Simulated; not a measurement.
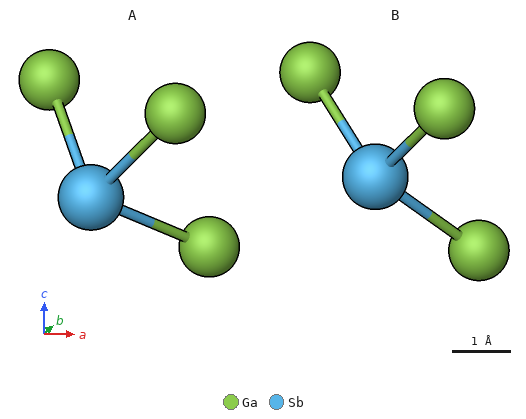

Two geometries of a defect cell of composition Ga31Sb32 (cell charge −1), drawn at one scale. One is the start of a relaxation, the other its converged end. The picture is a ball-and-stick view of the atoms within 4.2 Å of the atom that moves most (axes of the cell of the calculation (origin shifted)), seen slightly off an axis.

All numbers below come from an electronic-structure code, DFT, PBEsol, PAW, plane waves. Set-up: plane-wave cutoff 420 eV; k-point mesh 1 × 1 × 1; mesh shifted by (0.25, 0.25, 0.25); collinear spin; atoms relaxed in a fixed cell; force threshold 0.03 eV/Å; at most 80 steps.

Which of the two is the end point?

Structure A is the relaxed one. The atom that moves furthest is a Sb atom (0.55 Å along [−1 −1 −1]). Largest moves by element: Sb 0.55 Å, Ga 0.18 Å. The lattice vectors keep their values. Some distances before and after: Ga–Sb 2.642 → 2.695 Å. Among the angles between lasting bonds that change: Ga–Sb–Ga 109.6° → 96.6°, Ga–Sb–Ga 109.2° → 96.7°, Ga–Sb–Ga 107.9° → 96.6°. Over 4 geometry steps the energy falls by 1.030 eV per cell of the calculation. Largest force component: 0.67 eV/Å at the start, 0.0076 eV/Å at the end. Cost: 8.2 s on 1 × NVIDIA GB200 with 8 threads of Arm Neoverse-V2, peak memory 2.3 GiB.

Limits of the set-up: the cell is charged, on a uniform background, and energies carry no finite-size correction.
